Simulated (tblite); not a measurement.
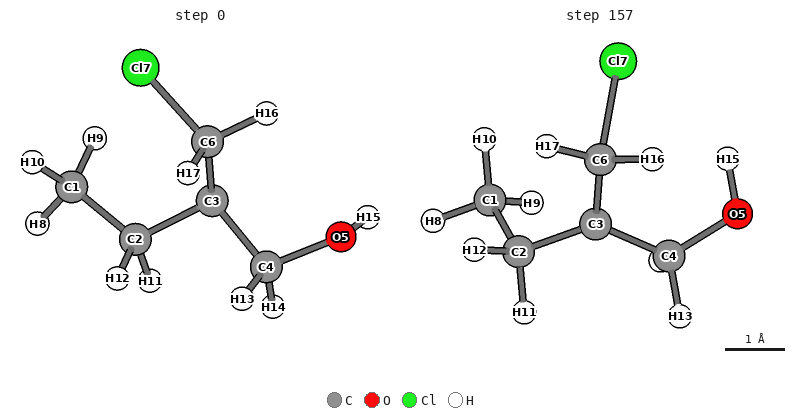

The structure of C$_{5}$H$_{10}$ClO (multiplicity 2) before (left) and after (right) a relaxation, at one scale.

A ball-and-stick model, seen at a tilt.

Computed with GFN2-xTB geometry optimisation, gas phase (tblite). 

Describe what moved and what it gained.

Answer. After 157 geometry steps the energy has fallen by 31.5 kcal/mol. The largest moves after the best rigid fit, 1.33 Å, are those of Cl7 and H9. By element the largest moves are Cl 1.33 Å, H 1.32 Å, C 0.81 Å, O 0.65 Å. Near-neighbour distances that change, for instance: C6–Cl7 1.767 → 1.966 Å, C3–C6 1.523 → 1.424 Å, C6–H16 1.131 → 1.085 Å, C3–C4 1.538 → 1.493 Å. Bond angles that change, for instance: C4–C3–C6 105.3° → 119.6°, C2–C3–C4 105.8° → 118.2°, Cl7–C6–H17 112.4° → 101.6°. Among other motions, groups turn about C1–C2 by about 25°, C4–O5 by about 20°.

Time and hardware: the GFN2-xTB geometry optimisation behind this (17 atoms in its input) needed 1.8 s (wall time) on one thread of Intel Xeon Platinum 8259CL, with a peak memory of 0.18 GiB. The host was shared with other jobs.
